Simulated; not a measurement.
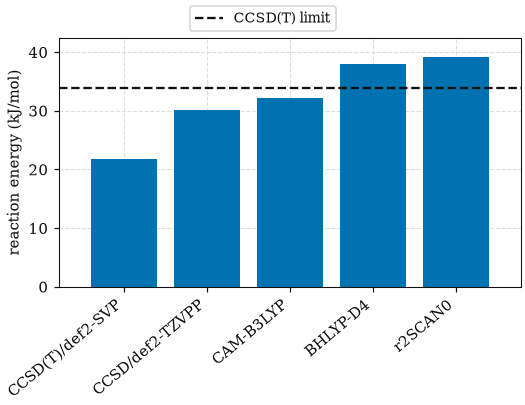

Electronic reaction energy of GeH₂SeCl₂ ([Cl][GeH]([Cl])[SeH]) + CH₅N (CN) → CH₅Cl₂GeN (C[NH][GeH]([Cl])[Cl]) + H₂Se ([SeH2]) (SMILES in brackets) at several levels (functionals in def2-TZVPP unless a basis is named), isolated molecules at PBE0-D4 triple-zeta geometries, minima by their frequencies, no zero-point or thermal terms. The line is frozen-core CCSD(T) at the basis limit (MP2 extrapolated from triple and quadruple zeta, plus CCSD(T) less MP2 in a smaller set). No dispersion term is added to CAM-B3LYP and r2SCAN0. The distance of CCSD(T)/def2-SVP and CCSD/def2-TZVPP to the limit includes basis error.

Question: What range do the values span, the line included?

Answer: From 21.8 kJ/mol (CCSD(T)/def2-SVP) to 39.2 kJ/mol (r2SCAN0).

Question: Which level comes closest to the line (CCSD(T) limit), and which misses most?

Answer: Closest CAM-B3LYP (32.3 kJ/mol), against 33.9 kJ/mol; farthest CCSD(T)/def2-SVP (21.8 kJ/mol).

Caveats: no scalar relativity up to krypton; outer-core shells are correlated without core-valence functions, which makes the correlated values less sure; one conformer of each flexible molecule.
